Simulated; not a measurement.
# Where K sits on Hf(0001)

K atoms on one face of a Hf(0001) slab of four planes, one for every four atoms of the outermost plane. The atoms were relaxed with PBE. Deeper planes are drawn paler.

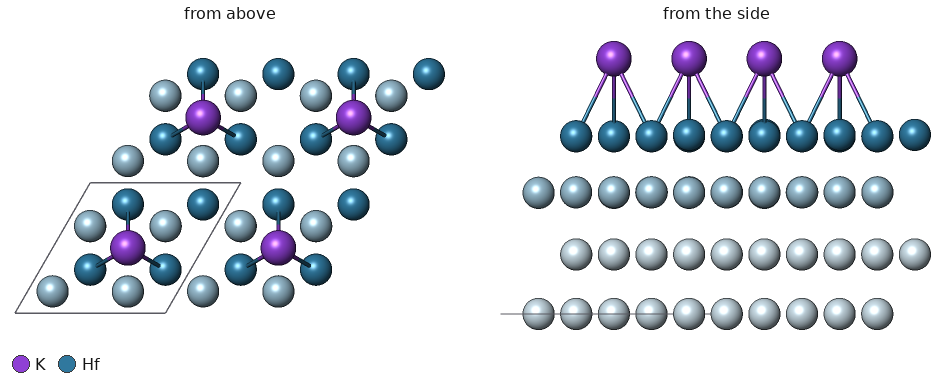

Each K sits in a hollow between three atoms, 3.28 Å above the outermost plane of Hf, with K–Hf distances of 3.78 Å. No atom of the second plane lies below it, which makes it the fcc hollow. Whether another site would be lower in energy isn't told by this run.

Cost of the run (relaxation of atoms and DOS, PBE, KHf16, 17 atoms, k-mesh 6×6×1, cutoff 420 eV): 5.7 min of wall time on 4 threads of Arm Neoverse V1, shared host.
